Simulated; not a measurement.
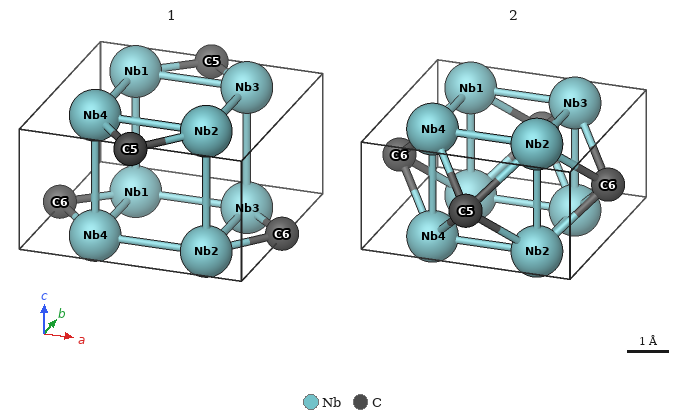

Two geometries of a crystal of Nb₂C (a generated structure, set up in P4/nmm) (coarse preliminary run), drawn at one scale. One is the start of a relaxation, the other its converged end. A ball-and-stick model of the cell of the calculation, seen from a free direction.

The calculation used an electronic-structure code, DFT PBE, scalar-relativistic, plane waves, PAW. Set-up: plane-wave cutoff 420 eV; k-point mesh 4 × 4 × 6; occupations gaussian; smearing width 0.1 eV; no spin polarisation; cell and atoms relaxed; force threshold 0.04 eV/Å; at most 70 steps.

Which of the two is the end point?

Answer. Structure 2 is the relaxed one. The energy falls by 798 meV per atom in 12 accepted moves (14 points after the start). The largest force component goes from 0.18 to 0.0019 eV/Å. Pressure: 5.66 GPa at the start and −0.17 GPa at the end. The line search rejected the trial step at point 11 of the run. At 1 point the geometry stayed and the basis and grid were re-selected for the new cell (energy shift of 1.2 meV per atom at most each time). The largest moves relative to the cell, 1.34 Å, are those of C5 and C6. C6 goes along +c. Nb stays in place. The drawn cell changes as follows: a = b 5.793 → 5.441 Å (−6.1 %), c 3.202 → 2.857 Å (−10.8 %); the volume changes by −21.3 %. Among the contacts that change: Nb1–C5 3.716 → 2.396 Å, Nb1–C5 (another image) 2.050 → 2.396 Å, Nb1–Nb1 3.202 → 2.857 Å, Nb1–Nb3 2.896 → 2.721 Å. New bonds form: Nb1–C5 (3.72 → 2.40 Å), Nb1–C6 (3.72 → 2.40 Å), Nb2–C5 (3.72 → 2.40 Å), Nb2–C6 (3.72 → 2.40 Å). Bond angles that change, for instance: Nb1–C5–Nb2 174.4° → 106.8°, Nb1–C5–Nb3 89.9° → 69.2°. The space group (tolerance 0.01 Å) goes from P4/nmm (No. 129) to P4/mmm (No. 123).

Run time: the PBE cell relaxation behind this (6 atoms in its input) took 73 s of wall time on one thread of Arm Neoverse V2, with a peak memory of 0.38 GiB. Command: `dft run input.yaml --threads 1 --pin off --max-ram 2560MiB --backend cpu --events-out ev --progress --plain --runs-dir out`. The host was shared, and the program was a development build.
